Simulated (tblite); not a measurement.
**Frequency calculation of C6H4O2**

C6H4O2, SMILES O=C1C=CC(=O)C=C1, computed with GFN2-xTB harmonic vibrations, gas phase (tblite 0.8.0).

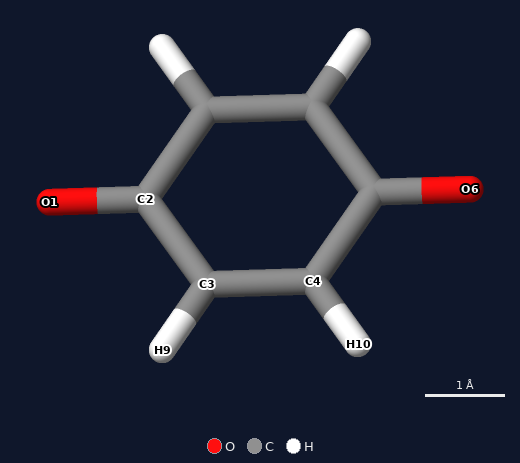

**Figure 1.** The input geometry (stick view, seen at an oblique angle; atoms are numbered from 1 in the order of the input). Bond lengths as drawn: C–C 1.33 to 1.48 Å, C–H 1.08 Å and C–O 1.21 Å.

Summary

| quantity | value |
| --- | --- |
| outcome | converged |
| total energy | −624.2589 eV |
| zero-point energy | 51.3340 kcal/mol |
| hardware | 1 CPU thread, shared host |
| peak memory | 0.18 GiB |

Input file
```
{"job": {"kind": "ir", "xc": "GFN2-xTB", "basis": "xTB"}, "charge": 0, "multiplicity": 1}
O     -0.772482    -2.553600     0.048837
C     -0.421193    -1.391464     0.026319
C      1.002593    -1.000571     0.010245
C      1.389263     0.276505    -0.016335
C      0.421251     1.391384    -0.031762
O      0.772821     2.553385    -0.056297
C     -1.002444     1.000475    -0.014533
C     -1.389283    -0.276506     0.012822
H      1.714062    -1.814853     0.021180
H      2.432890     0.559430    -0.027872
H     -1.713514     1.814969    -0.025108
H     -2.432765    -0.559840     0.026476
```

The first line tells a small driver script what to run in tblite; the rest is the geometry in Å.

Command:
```bash
OMP_NUM_THREADS=1 python <driver script> task.json out
```

The program's output
```
mode    cm-1     km/mol
  1      62.9     15.59
  2     192.8      0.00
  3     306.8      0.01
  4     404.6     34.18
  5     428.1      0.00
  6     442.1      0.00
  7     473.2      0.07
  8     602.0      0.00
  9     725.7      0.00
 10     750.8      0.00
 11     766.5      0.00
 12     806.2      0.00
 13     879.9     81.74
 14     908.8     14.26
 15     941.6      0.01
 16     949.0      0.00
 17    1070.5     48.75
 18    1156.3      0.00
 19    1172.9      0.00
 20    1257.5    113.81
 21    1308.8      0.26
 22    1309.4      6.29
 23    1635.5     23.10
 24    1664.1      0.00
 25    1687.6      0.01
 26    1695.2    562.47
 27    3070.2      0.39
 28    3071.2      4.51
 29    3083.6     25.05
 30    3084.7      1.76
```

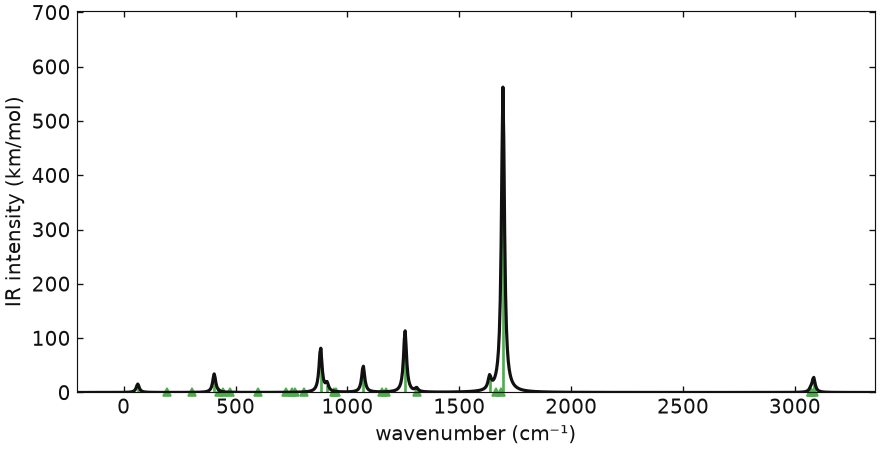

**Figure 2.** Harmonic infrared spectrum, unscaled: sticks (degenerate modes added up, dark ones marked on the axis) with a Lorentzian envelope of 16 cm⁻¹ full width, scaled to the tallest stick. 30 modes from 63 to 3085 cm⁻¹, none imaginary. The strongest line is at 1695 cm⁻¹ (562 km/mol).

Run time: the GFN2-xTB harmonic vibrations run behind this (12 atoms in its input) needed 0.29 s (wall time) on one thread of Arm Neoverse V1. The machine was shared, so the time is rough.
